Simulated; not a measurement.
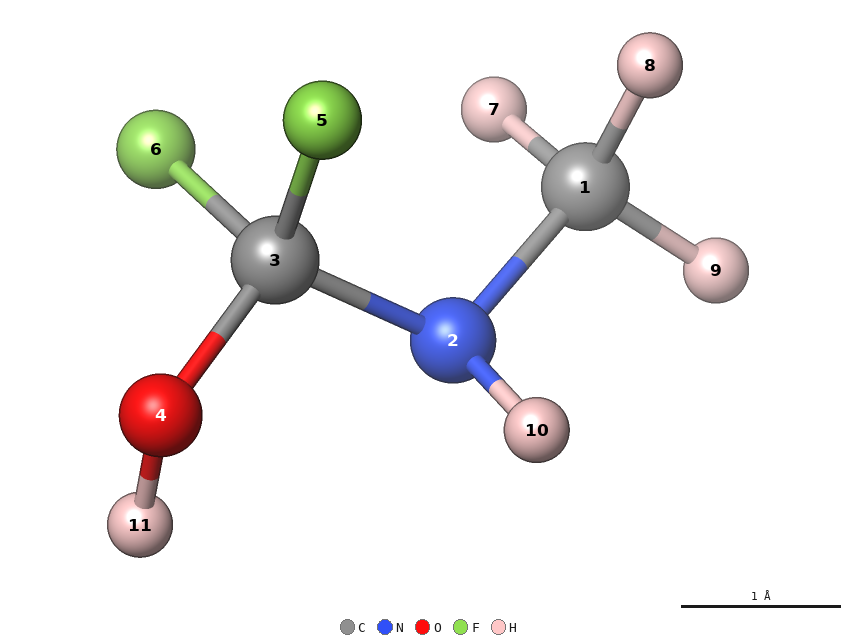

Orthographic view. Atoms fade into the background with distance from the viewer. The geometry was computed by an optimisation with PBE0-D4/def2-TZVP. No frequency run is at hand to confirm it as a minimum.

Write a Z-matrix (Å, degrees) in the order of the atom numbers, with these reference atoms: 2 to 1; 3 to 2, 1; 4 to 3, 2, 1; 5 to 3, 4, 2; 6 to 3, 4, 5; 7 to 1, 2, 3; 8 to 1, 7, 2; 9 to 1, 7, 8; 10 to 2, 3, 4; 11 to 4, 3, 5.

```
C  
N    1   1.454
C    2   1.407   1   116.4
O    3   1.358   2   112.0   1   179.4
F    3   1.358   4   105.7   2  -124.7
F    3   1.359   4   111.2   5  -113.5
H    1   1.089   2   109.4   3   -62.4
H    1   1.096   7   108.7   2  -124.3
H    1   1.090   7   108.0   8  -117.9
H    2   1.011   3   108.3   4   -53.4
H    4   0.963   3   107.1   5  -173.2
```

Cost: a run of the PBE0-D4/def2-TZVP relaxation behind this (11 atoms in its input) took 37 s of wall time on 4 threads of Arm Neoverse V1. The host was shared, so the time is rough. The program was a development build.
